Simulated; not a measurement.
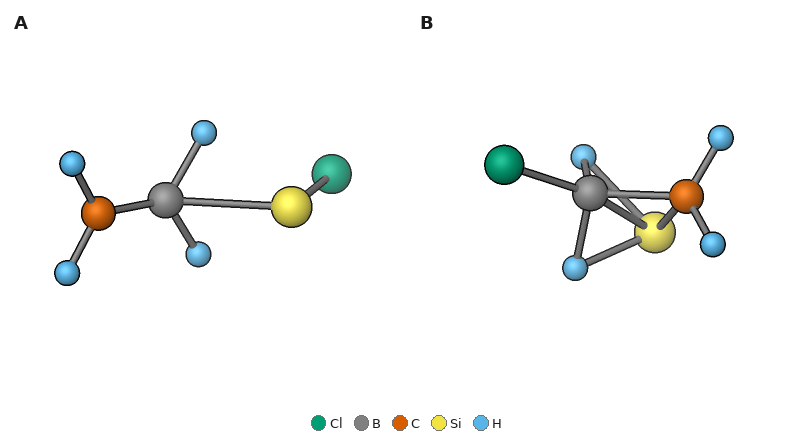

2 stationary structures of one formula. Geometries: PBE0-D4/def2-TZVP. Electronic energies: RHF-CCSD(T) (frozen core)/def2-TZVPP, without zero-point energy. No frequency run is at hand to confirm each as a minimum. Each is one conformer, not always the lowest.

### Which structure is the most stable?

B is lowest (Cs); A lies 17.6 kcal/mol above it (Cs).

Give E(B) − E(A) in kcal/mol at these levels too: PBE0-D4/def2-TZVP; ωB97M-V/def2-TZVPP; B3LYP-D4/def2-TZVPP; r2SCAN-D4/def2-TZVPP; PBE-D4/def2-TZVPP; PBE0-D4/def2-TZVPP; RHF-CCSD(T) (frozen core)/def2-TZVPP.

```json
{"level": "PBE0-D4/def2-TZVP", "E(B) − E(A) (kcal/mol)": "−19.5"}
{"level": "ωB97M-V/def2-TZVPP", "E(B) − E(A) (kcal/mol)": "−18.4"}
{"level": "B3LYP-D4/def2-TZVPP", "E(B) − E(A) (kcal/mol)": "−13.1"}
{"level": "r2SCAN-D4/def2-TZVPP", "E(B) − E(A) (kcal/mol)": "−16.6"}
{"level": "PBE-D4/def2-TZVPP", "E(B) − E(A) (kcal/mol)": "−15.1"}
{"level": "PBE0-D4/def2-TZVPP", "E(B) − E(A) (kcal/mol)": "−19.4"}
{"level": "RHF-CCSD(T) (frozen core)/def2-TZVPP", "E(B) − E(A) (kcal/mol)": "−17.6"}
```

Run times: 14 timed runs behind this (inputs of 8 atoms) took 2.6 to 62 s of wall time each (median 5.5 s), on 2 threads of Arm Neoverse V1. Of these: PBE-D4/def2-TZVPP (2 runs), 2.6 s each; CCSD(T)/def2-TZVPP (2 runs), 57 to 62 s each. The times give a sense of scale, and aren't a controlled comparison. The hosts were shared with other jobs. The program was a development build.
